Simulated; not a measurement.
# Au chain started as a zigzag under tension and compression, part 2 of 4

Does stretching change the magnetism or the channel count of the Au chain started as a zigzag?

DFT PBE, plane waves, PAW; relaxation of a chain's period (the session's first sound run).

So far. Step 2 (Relaxing the period): The cell's length comes to 4.686 Å with no moment.

### 3. Strain along the wire, period over the relaxed period 0.88, k-mesh 1×1×20

This step: DFT PBE, plane waves, PAW; relaxation at a fixed period.

The period is set to 0.88 times the relaxed one and the atoms relax within it: the two rows can move towards or away from each other, so bond angles take up part of the strain.

The cell differs from the one that the last finished run ended in (c 4.686 → 4.124 Å).

input.yaml reads:

```yaml
crystal:
  lattice:
    - [9.0, 0.0, 0.0]
    - [0.0, 7.5, 0.0]
    - [0.0, 0.0, 4.1237839516]
  atoms:
    - { symbol: Au, position: [0.444736493, 0.5, 0.0], spin: 0.5 }
    - { symbol: Au, position: [0.555263507, 0.5, 0.5], spin: 0.5 }
magnetization:
  spin_polarized: true
kpoints:
  mp_grid: { grid: [1, 1, 20] }
scf:
  occupations: { method: fermi_dirac, width: 0.05 }
hamiltonian:
  xc: pbe
relax:
  max_steps: 40
```

Run with:

```bash
dft run input.yaml --threads 4 --pin off --max-ram 8192MiB --backend cpu --events-out ev --progress --plain --runs-dir out
```

Numbers of over 12 decimals in the logs are rounded to 6 here.

Log:

```text
[...]
Crystal: 2 atoms, lattice volume = 278.355 Å³
Basis set: ecut = 420 eV, 5447 PW (Γ), exchange–correlation on 128×108×60 points (8 copies of the dense FFT grid, shifted against one another)
Bands: 24, of which v1, the nominal top of the filled ones, is band 19 counted from 1 (18 counted from 0)
Symmetry: 8 space group operations
[...]
k-points: 11 of 20
[...]
Starting moments: Σ|m| = 1 μB on 2 of 2 sites
[...]
SCF iter   1: F=—  HF=-26295.396161 eV  |F-HF|=—  |Δ(HF+E_count)|=         —  Δρ=1.80e-2 (↑1.80e-2 ↓9.41e-3)  dr2=1.18e0  dr2_m=2.34e-1  M=0.089 μB ∫|m|=0.138 μB  β_m=0.30  ethr=3.10e-3  ⟨swp⟩=6.2  Hψ=2574  notcnv=0
[...]
SCF iter  13: F=-26295.103571 eV  HF=-26295.103571 eV  |F-HF|=2.91e-11  |Δ(HF+E_count)|=   6.93e-9  Δρ=8.96e-8 (↑7.56e-8 ↓8.96e-8)  dr2=1.01e-11  dr2_m=1.58e-11  M=0.000 μB ∫|m|=0.000 μB  ethr=1.00e-12  ⟨swp⟩=2.5  Hψ=1054  notcnv=0
[...]
SCF 1 converged in 13 iterations: F = -26295.103571 eV  dr2 = 1.01e-11
[...]
relax step   1: F+E_penalty+E_count = -26295.10357056 eV  Δ(F+E_penalty+E_count) = +0.000e0 eV  max|allowed force component| = 3.515e0 eV/Å  Δτ_max = 0.0000 Å  (13 SCF iters, dr2 threshold 2.50e-6 eV, accepted)
[...]
SCF iter   7: F=-26295.904554 eV  HF=-26295.904554 eV  |F-HF|=4.47e-8  |Δ(HF+E_count)|=   3.94e-7  Δρ=3.88e-6 (↑3.88e-6 ↓3.84e-6)  dr2=1.16e-7  dr2_m=2.28e-8  M=0.000 μB ∫|m|=0.000 μB  ethr=4.11e-9  ⟨swp⟩=1.3  Hψ=1380  notcnv=0
[...]
SCF 2 converged in 7 iterations: F = -26295.904554 eV  dr2 = 1.16e-7
relax step   2: F+E_penalty+E_count = -26295.90455367 eV  Δ(F+E_penalty+E_count) = -8.010e-1 eV  max|allowed force component| = 6.994e-1 eV/Å  Δτ_max = 0.1950 Å  (7 SCF iters, dr2 threshold 1.00e-4 eV, accepted)
SCF iter   1: F=—  HF=-26295.946840 eV  |F-HF|=—  |Δ(HF+E_count)|=         —  Δρ=1.49e-3 (↑1.49e-3 ↓1.47e-3)  dr2=1.11e-2  dr2_m=2.59e-3  M=0.002 μB ∫|m|=0.016 μB  β_m=0.30  ethr=4.85e-4  ⟨swp⟩=4.3  Hψ=1594  notcnv=0  defer=6
[...]
SCF iter   7: F=-26295.945316 eV  HF=-26295.945316 eV  |F-HF|=2.21e-9  |Δ(HF+E_count)|=   2.81e-7  Δρ=9.12e-7 (↑9.12e-7 ↓8.60e-7)  dr2=2.09e-9  dr2_m=1.63e-9  M=0.000 μB ∫|m|=0.000 μB  ethr=1.59e-10  ⟨swp⟩=1.0  Hψ=1496  notcnv=0
[...]
SCF 3 converged in 7 iterations: F = -26295.945316 eV  dr2 = 2.09e-9
relax step   3: F+E_penalty+E_count = -26295.94531559 eV  Δ(F+E_penalty+E_count) = -4.076e-2 eV  max|allowed force component| = 4.946e-4 eV/Å  Δτ_max = 0.0598 Å  (7 SCF iters, dr2 threshold 3.06e-5 eV, accepted)
[...]
SCF iter   4: F=-26295.945316 eV  HF=-26295.945316 eV  |F-HF|=7.28e-12  |Δ(HF+E_count)|=  3.64e-10  Δρ=2.74e-8 (↑2.74e-8 ↓1.88e-8)  dr2=1.46e-12  dr2_m=9.03e-13  M=0.000 μB ∫|m|=0.000 μB  ethr=1.00e-12  ⟨swp⟩=1.0  Hψ=1384  notcnv=0
[...]
SCF 4 converged in 4 iterations: F = -26295.945316 eV  dr2 = 1.46e-12
relax step   4: F+E_penalty+E_count = -26295.94531560 eV  Δ(F+E_penalty+E_count) = -2.132e-9 eV  max|allowed force component| = 5.174e-4 eV/Å  Δτ_max = 0.0000 Å  (4 SCF iters, accepted)
SCF converged after 4 iterations
Magnetization: 0.0000 μB (19.0000 up, 19.0000 down)
Absolute magnetization: 0.0000 μB (∫|ρ↑−ρ↓|, with the PAW one-centre terms)
[...]
Per-site moments (μB) at R_I (Å): [(1.6279176648173018e-7, 1.052854), (1.6279176642709708e-7, 1.052854)]
Free energy (F): -26295.945316 eV
[...]
Internal energy: -26295.938328 eV  (E = F + TS)
E sigma→0 (E₀):  -26295.941822 eV
Entropy (-TS):   -0.006988 eV (-3.494 meV/atom)
Fermi energy:    -1.927962 eV
[...]
--- Forces (eV/Å), atoms counted from 1 ---
  atom   1  Au     0.00051741     0.00000000     0.00000000
  atom   2  Au    -0.00051741    -0.00000000     0.00000000
  max |Σ_I F_I| component: 1.08e-19 eV/Å
--- Relaxed structure (4 steps of the walk, 4 accepted, 0 SCFs on fresh bases) ---
  F+E_penalty+E_count = -26295.94531560 eV   max|allowed force component| = 5.174e-4 eV/Å
  atoms:
    - { symbol: Au, position: [0.416422, 0.500000, 0.0] }
    - { symbol: Au, position: [0.583578, 0.500000, 0.5] }
```

Wall time 7.4 s (4 threads of Arm Neoverse V2, shared host); peak memory 0.56 GiB; 27 s of CPU time.

Step by step:

| step | energy less that of the first step (eV) | largest force component (eV/Å) |
| --- | --- | --- |
| 1 | 0.0000 | 3.5148 |
| 2 | -0.8010 | 0.6994 |
| 3 | -0.8417 | 0.0005 |
| 4 | -0.8417 | 0.0005 |

The run keeps the 8 symmetry operations that it works with, so distortions that break them were not tested.

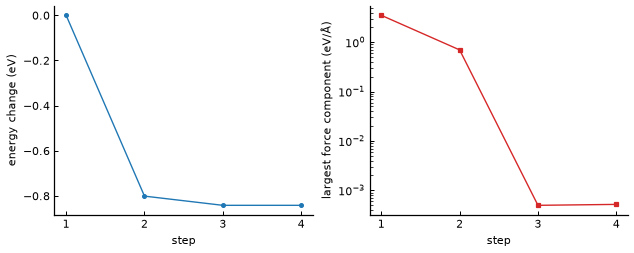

Energy and largest force along the relaxation.

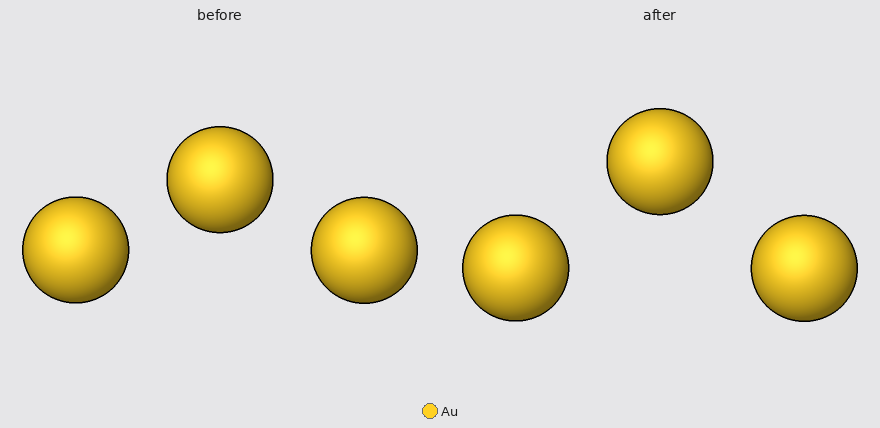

Before and after, at one scale.

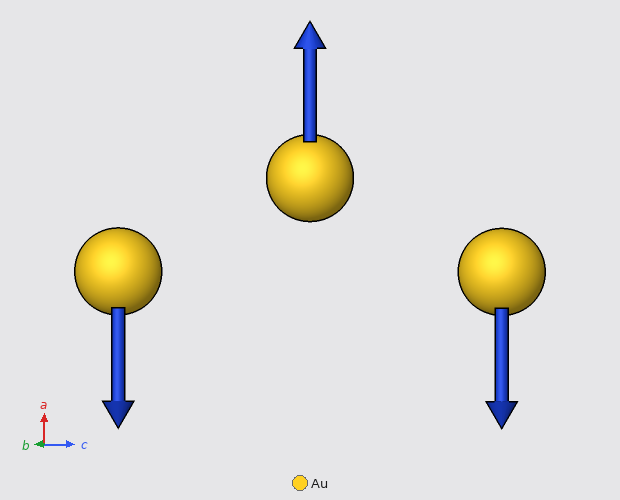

Displacements in the relaxation, exaggerated; the longest in the cell stands for 0.25 Å. Some periodic images of atoms are drawn too.

The atoms that moved most (Å):

| atom | dx | dy | dz | length |
| --- | --- | --- | --- | --- |
| Au1 | -0.255 | 0.000 | 0.000 | 0.255 |
| Au2 | 0.255 | 0.000 | 0.000 | 0.255 |

The relaxed structure:

```
Au
1.0
     9.00000    0.00000    0.00000
     0.00000    7.50000    0.00000
     0.00000    0.00000    4.12378
Au
2
Direct
  0.41642 0.50000 0.00000
  0.58358 0.50000 0.50000
```

This step gave:

```
energy at zero smearing : -26295.9418 eV
```

The relaxation ends 421 meV an atom lower, with a largest force component of 5.2e-4 eV/Å. The starting moments have collapsed: the run ends non-magnetic.

### 4. At a set period, period over the relaxed period 0.88, k-mesh 1×1×20

This step: DFT PBE, plane waves, PAW; channels and complex bands of a perfect chain.

The period is set to 0.88 times the relaxed one: the two rows can move towards or away from each other, so bond angles take up part of the strain.

input.yaml, the sections that differ from step 3:

```yaml
crystal:
  lattice:
    - [9.0, 0.0, 0.0]
    - [0.0, 7.5, 0.0]
    - [0.0, 0.0, 4.1237839516]
  atoms:
    - { symbol: Au, position: [0.4164223613, 0.5, 0.0], spin: 0.5 }
    - { symbol: Au, position: [0.5835776387, 0.5, 0.5], spin: 0.5 }
output:
  transmission:
    e_range: [-2, 2]
    de: 0.035
    kmesh: [1, 1]
    reduced_basis: true
    leads: [[0, 0]]
  stress: true
# magnetization, kpoints, scf, hamiltonian: as in step 3
# relax: removed
```

Log:

```text
[...]
Crystal: 2 atoms, lattice volume = 278.355 Å³
Basis set: ecut = 420 eV, 5447 PW (Γ)
Bands: 24, of which v1, the nominal top of the filled ones, is band 19 counted from 1 (18 counted from 0)
Symmetry: 8 space group operations
[...]
k-points: 11 of 20
[...]
Starting moments: Σ|m| = 1 μB on 2 of 2 sites
[...]
SCF iter  13: F=-26295.945373 eV  HF=-26295.945373 eV  |F-HF|=3.64e-12  |Δ(HF+E_count)|=   2.75e-9  Δρ=8.85e-8 (↑6.92e-8 ↓8.85e-8)  dr2=5.84e-12  dr2_m=1.53e-11  M=0.000 μB ∫|m|=0.000 μB  ethr=1.19e-12  ⟨swp⟩=3.0  Hψ=1280  notcnv=0
SCF 1 converged in 13 iterations: F = -26295.945373 eV  dr2 = 5.84e-12
[...]
transmission: 12 of 72 steps passed
transmission: 18 of 72 steps passed
[...]
transmission: 72 of 72 steps passed
SCF converged after 13 iterations
Magnetization: 0.0000 μB (19.0000 up, 19.0000 down)
Absolute magnetization: 0.0000 μB (∫|ρ↑−ρ↓|, with the PAW one-centre terms)
[...]
Per-site moments (μB) at R_I (Å): [(1.8052726557426456e-7, 1.052854), (1.8052726541886554e-7, 1.052854)]
Free energy (F): -26295.945373 eV
[...]
Internal energy: -26295.938385 eV  (E = F + TS)
E sigma→0 (E₀):  -26295.941879 eV
Entropy (-TS):   -0.006988 eV (-3.494 meV/atom)
Fermi energy:    -1.928071 eV
[...]
--- Stress (GPa, compression-positive) ---
       -0.036551      -0.000000      -0.000000
       -0.000000      -0.090840      -0.000000
       -0.000000      -0.000000       0.882077
  P = ⅓ Tr σ = 0.2516 GPa (2.516 kbar)
--- Band table (eV; the first three rows and the last of 22) ---
  k-point 0 ↑: bands = [... 15 lower, -3.6051, -3.3906, -3.3406, -3.1863, -0.9020, 1.1124, 1.9900, 3.4942, ... 1 higher]
  k-point 1 ↑: bands = [... 15 lower, -3.6076, -3.4078, -3.3915, -3.1386, -0.8799, 1.1457, 2.0105, 3.5134, ... 1 higher]
  k-point 2 ↑: bands = [... 15 lower, -3.6150, -3.5310, -3.3941, -3.0712, -0.8148, 1.2443, 2.0715, 3.5702, ... 1 higher]
  k-point 10 ↓: bands = [... 15 lower, -3.7634, -3.5053, -3.5053, -1.9281, -1.9281, 1.9884, 1.9884, 3.7588, ... 1 higher]
--- Transmission ---
  basis      : 595 plane waves across, 6 finite elements along
  points     : 1, standing for a mesh of 1 x 1
  filling    : by the input's occupations and mesh, since the crystals that have channels conduct as metals do. If one of these is a semiconductor, that mesh has misplaced its level
  energies   : 115 from -2.000000 to 1.990000 eV about the Fermi level, 0.035000 eV apart; the leads are filled to 0.000000 eV, and channels, transmission and decay are at -0.005000 eV
  crystal 0  : Au2, at the sites [0, 0], period 4.1238 Å: whole cells are its period
    offset         : up to 0.0000 Å between an atom of the period and one for which it stands
    filled         : 0.2 meV under the level at which it is neutral
    channels       : 1.000000e0 up, 1.000000e0 down
    conductance    : 1.1479e14 S/m² at 300 K; may be off by some 0.0 % by where its bands' edges are placed, 0.0 % from the distance to neutral
```

The job ended after 35 s (4 threads; peak memory 0.63 GiB; 2 min of CPU time).

In the SCF lines HF is the Harris–Foulkes energy and dr2 the Hartree energy of the density residual, in eV; the loop may stop once dr2 is under the threshold and the program's other checks hold. Hψ counts applications of the Hamiltonian.

This step gave:

| Quantity | Value |
| --- | --- |
| energy at zero smearing | -26295.9419 eV |
| channels at the energy nearest the Fermi level, spin up | 1 |
| channels at the energy nearest the Fermi level, spin down | 1 |
| conductance of the lead as this run defines it | 1.000 G₀ |
| band gap | 0 eV |

Table of open channels of the lead by energy, zero at the Fermi level:

| energy (eV) | spin up | spin down |
| --- | --- | --- |
| -2.000 | 1 | 1 |
| -1.790 | 3 | 3 |
| -1.615 | 2 | 2 |
| -1.405 | 0 | 0 |
| -1.195 | 1 | 1 |
| -0.985 | 1 | 1 |
| -0.810 | 1 | 1 |
| -0.600 | 1 | 1 |
| -0.390 | 1 | 1 |
| -0.215 | 1 | 1 |
| -0.005 | 1 | 1 |
| 0.205 | 1 | 1 |
| 0.415 | 1 | 1 |
| 0.590 | 1 | 1 |
| 0.800 | 1 | 1 |
| 1.010 | 1 | 1 |
| 1.185 | 2 | 2 |
| 1.395 | 2 | 2 |
| 1.605 | 0 | 0 |

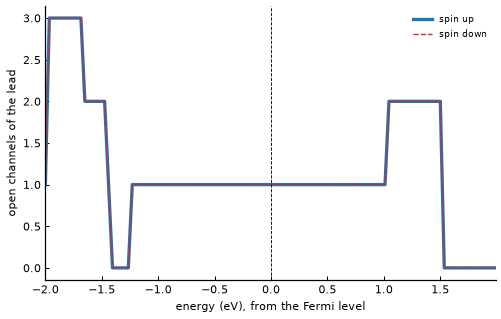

Open channels of the lead, plotted against energy.

At the computed energy nearest the Fermi level there are 1 spin-up and 1 spin-down channels, and the thermal average gives 1.00 G₀.

### 5. At a strained period, period over the relaxed period 0.92, k-mesh 1×1×19

This step: DFT PBE, plane waves, PAW; relaxation at a fixed period.

The period is set to 0.92 times the relaxed one and the atoms relax within it: the two rows can move towards or away from each other, so bond angles take up part of the strain.

The cell differs from the one that the last finished run ended in (c 4.124 → 4.311 Å).

input.yaml, the sections that differ from step 4:

```yaml
crystal:
  lattice:
    - [9.0, 0.0, 0.0]
    - [0.0, 7.5, 0.0]
    - [0.0, 0.0, 4.3112286767]
  atoms:
    - { symbol: Au, position: [0.444736493, 0.5, 0.0], spin: 0.5 }
    - { symbol: Au, position: [0.555263507, 0.5, 0.5], spin: 0.5 }
kpoints:
  mp_grid: { grid: [1, 1, 19] }
relax:
  max_steps: 40
# magnetization, scf, hamiltonian: as in step 4
# output: removed
```

Log:

```text
[...]
Crystal: 2 atoms, lattice volume = 291.008 Å³
Basis set: ecut = 420 eV, 5681 PW (Γ), exchange–correlation on 128×108×60 points (8 copies of the dense FFT grid, shifted against one another)
Bands: 24, of which v1, the nominal top of the filled ones, is band 19 counted from 1 (18 counted from 0)
Symmetry: 8 space group operations
[...]
k-points: 10 of 19
[...]
--- Forces (eV/Å), atoms counted from 1 ---
  atom   1  Au    -0.00123213     0.00000000     0.00000000
  atom   2  Au     0.00123213     0.00000000     0.00000000
  max |Σ_I F_I| component: 0.00e0 eV/Å
--- Relaxed structure (4 steps of the walk, 4 accepted, 0 SCFs on fresh bases) ---
  F+E_penalty+E_count = -26296.02793160 eV   max|allowed force component| = 1.232e-3 eV/Å
  atoms:
    - { symbol: Au, position: [0.426322, 0.5, 0.0] }
    - { symbol: Au, position: [0.573678, 0.5, 0.5] }
[key lines of the parts left out:]
SCF converged after 6 iterations
Magnetization: -0.0000 μB (19.0000 up, 19.0000 down)
Free energy (F): -26296.027932 eV
Fermi energy:    -2.229256 eV
```

The job ended after 6.5 s (4 threads; peak memory 0.56 GiB; 23 s of CPU time).

The steps of the relaxation:

```csv
step,energy less that of the first step (eV),largest force component (eV/Å)
1,0.0000,1.7517
2,-0.2751,0.0390
3,-0.2751,0.0390
4,-0.2753,0.0012
```

The run keeps the 8 symmetry operations that it works with, so distortions that break them were not tested.

The atoms that moved most (Å):

```csv
atom,dx,dy,dz,length
Au1,-0.166,0.000,0.000,0.166
Au2,0.166,0.000,0.000,0.166
```

Final coordinates:

```cif
data_structure
_symmetry_space_group_name_H-M 'P 1'
_symmetry_Int_Tables_number 1
_cell_length_a 9.0000
_cell_length_b 7.5000
_cell_length_c 4.3112
_cell_angle_alpha 90.000
_cell_angle_beta 90.000
_cell_angle_gamma 90.000
_cell_volume 291.01
loop_
_atom_site_label
_atom_site_type_symbol
_atom_site_fract_x
_atom_site_fract_y
_atom_site_fract_z
_atom_site_occupancy
Au1 Au 0.42632 0.50000 0.00000 1
Au2 Au 0.57368 0.50000 0.50000 1
```

The relaxation ends 138 meV an atom lower, with a largest force component of 0.0012 eV/Å. The starting moments have collapsed: the run ends non-magnetic.

### 6. The chain at a fixed length, period over the relaxed period 0.92, k-mesh 1×1×19

This step: DFT PBE, plane waves, PAW; channels and complex bands of a perfect chain.

The period is set to 0.92 times the relaxed one: the two rows can move towards or away from each other, so bond angles take up part of the strain.

input.yaml, the sections that differ from step 5:

```yaml
crystal:
  lattice:
    - [9.0, 0.0, 0.0]
    - [0.0, 7.5, 0.0]
    - [0.0, 0.0, 4.3112286767]
  atoms:
    - { symbol: Au, position: [0.4263216067, 0.5, 0.0], spin: 0.5 }
    - { symbol: Au, position: [0.5736783933, 0.5, 0.5], spin: 0.5 }
output:
  transmission:
    e_range: [-2, 2]
    de: 0.035
    kmesh: [1, 1]
    reduced_basis: true
    leads: [[0, 0]]
  stress: true
# magnetization, kpoints, scf, hamiltonian: as in step 5
# relax: removed
```

Log:

```text
[...]
Crystal: 2 atoms, lattice volume = 291.008 Å³
Basis set: ecut = 420 eV, 5681 PW (Γ)
Bands: 24, of which v1, the nominal top of the filled ones, is band 19 counted from 1 (18 counted from 0)
Symmetry: 8 space group operations
[...]
k-points: 10 of 19
[...]
Starting moments: Σ|m| = 1 μB on 2 of 2 sites
[...]
--- Transmission ---
  basis      : 595 plane waves across, 6 finite elements along
  points     : 1, standing for a mesh of 1 x 1
[...]
crystal 0  : Au2, at the sites [0, 0], period 4.3112 Å: whole cells are its period
[...]
filled         : 9.8 meV over the level at which it is neutral
    channels       : 1.000000e0 up, 1.000000e0 down
[...]
[key lines of the parts left out:]
SCF converged after 13 iterations
Magnetization: 0.0000 μB (19.0000 up, 19.0000 down)
Free energy (F): -26296.027972 eV
Fermi energy:    -2.229345 eV
P = ⅓ Tr σ = 0.3261 GPa (3.261 kbar)
```

It took 34 s on 4 threads; peak memory 0.63 GiB; 2 min of CPU time.

At the computed energy nearest the Fermi level there are 1 spin-up and 1 spin-down channels, and the thermal average gives 1.00 G₀.

### 7. Strain along the wire, period over the relaxed period 0.96, k-mesh 1×1×18

This step: DFT PBE, plane waves, PAW; relaxation at a fixed period.

The period is set to 0.96 times the relaxed one and the atoms relax within it: the two rows can move towards or away from each other, so bond angles take up part of the strain.

The cell differs from the one that the last finished run ended in (c 4.311 → 4.499 Å).

input.yaml, the sections that differ from step 6:

```yaml
crystal:
  lattice:
    - [9.0, 0.0, 0.0]
    - [0.0, 7.5, 0.0]
    - [0.0, 0.0, 4.4986734017]
  atoms:
    - { symbol: Au, position: [0.444736493, 0.5, 0.0], spin: 0.5 }
    - { symbol: Au, position: [0.555263507, 0.5, 0.5], spin: 0.5 }
kpoints:
  mp_grid: { grid: [1, 1, 18] }
relax:
  max_steps: 40
# magnetization, scf, hamiltonian: as in step 6
# output: removed
```

Log:

```text
[...]
Crystal: 2 atoms, lattice volume = 303.660 Å³
Basis set: ecut = 420 eV, 5933 PW (Γ), exchange–correlation on 128×108×64 points (8 copies of the dense FFT grid, shifted against one another)
Bands: 24, of which v1, the nominal top of the filled ones, is band 19 counted from 1 (18 counted from 0)
Symmetry: 8 space group operations
[...]
k-points: 10 of 18
[...]
atom   1  Au     0.00291885     0.00000000    -0.00000000
  atom   2  Au    -0.00291885    -0.00000000     0.00000000
  max |Σ_I F_I| component: 0.00e0 eV/Å
--- Relaxed structure (4 steps of the walk, 4 accepted, 0 SCFs on fresh bases) ---
  F+E_penalty+E_count = -26296.10611297 eV   max|allowed force component| = 2.919e-3 eV/Å
  atoms:
    - { symbol: Au, position: [0.436497, 0.500000, 9.150921808742532e-19] }
    - { symbol: Au, position: [0.563503, 0.500000, 0.500000] }
[key lines of the parts left out:]
SCF converged after 3 iterations
Magnetization: -0.0000 μB (19.0000 up, 19.0000 down)
Free energy (F): -26296.106113 eV
Fermi energy:    -2.620226 eV
```

Run time: 7 s. Hardware: 4 threads; peak memory 0.58 GiB.

Relaxation path:

| step | energy less that of the first step (eV) | largest force component (eV/Å) |
| --- | --- | --- |
| 1 | 0.0000 | 0.6664 |
| 2 | -0.0437 | 0.1703 |
| 3 | -0.0474 | 0.0029 |
| 4 | -0.0474 | 0.0029 |

The run keeps the 8 symmetry operations that it works with, so distortions that break them were not tested.

The atoms that moved most (Å):

```csv
atom,dx,dy,dz,length
Au1,-0.074,0.000,0.000,0.074
Au2,0.074,0.000,0.000,0.074
```

The relaxed structure:

```
Au
1.0
     9.00000    0.00000    0.00000
     0.00000    7.50000    0.00000
     0.00000    0.00000    4.49867
Au
2
Cartesian
  3.9285 3.7500 0.0000
  5.0715 3.7500 2.2493
```

The relaxation ends 24 meV an atom lower, with a largest force component of 0.0029 eV/Å. The starting moments have collapsed: the run ends non-magnetic.

### 8. The chain at a fixed length, period over the relaxed period 0.96, k-mesh 1×1×18

This step: DFT PBE, plane waves, PAW; channels and complex bands of a perfect chain.

The period is set to 0.96 times the relaxed one: the two rows can move towards or away from each other, so bond angles take up part of the strain.

input.yaml, the sections that differ from step 7:

```yaml
crystal:
  lattice:
    - [9.0, 0.0, 0.0]
    - [0.0, 7.5, 0.0]
    - [0.0, 0.0, 4.4986734017]
  atoms:
    - { symbol: Au, position: [0.4364965053, 0.5, 0.0], spin: 0.5 }
    - { symbol: Au, position: [0.5635034947, 0.5, 0.5], spin: 0.5 }
output:
  transmission:
    e_range: [-2, 2]
    de: 0.035
    kmesh: [1, 1]
    reduced_basis: true
    leads: [[0, 0]]
  stress: true
# magnetization, kpoints, scf, hamiltonian: as in step 7
# relax: removed
```

Log:

```text
[...]
Crystal: 2 atoms, lattice volume = 303.660 Å³
Basis set: ecut = 420 eV, 5933 PW (Γ)
Bands: 24, of which v1, the nominal top of the filled ones, is band 19 counted from 1 (18 counted from 0)
Symmetry: 8 space group operations
[...]
k-points: 10 of 18
[...]
Starting moments: Σ|m| = 1 μB on 2 of 2 sites
[...]
--- Transmission ---
  basis      : 595 plane waves across, 6 finite elements along
  points     : 1, standing for a mesh of 1 x 1
[...]
crystal 0  : Au2, at the sites [0, 0], period 4.4987 Å: whole cells are its period
[...]
filled         : 0.3 meV under the level at which it is neutral
    channels       : 1.000000e0 up, 1.000000e0 down
[...]
[key lines of the parts left out:]
SCF converged after 13 iterations
Magnetization: 0.0000 μB (19.0000 up, 19.0000 down)
Free energy (F): -26296.106174 eV
Fermi energy:    -2.620323 eV
P = ⅓ Tr σ = 0.2506 GPa (2.506 kbar)
```

Elapsed: 32 s, on 4 threads; peak memory 0.62 GiB; 1.9 min of CPU time.

At the computed energy nearest the Fermi level there are 1 spin-up and 1 spin-down channels, and the thermal average gives 1.00 G₀.

(Continued in part 3 of 4.)

[Logs are printed without paths, hosts, clocks, repeated set-up lines and the standing remarks that a program may print on its own settings, such as how far it seeks lower states.]

[Hosts, paths, dates, database ids (printed as entryN), source tags and the programs' standing remarks are cut or masked in the printed files.]
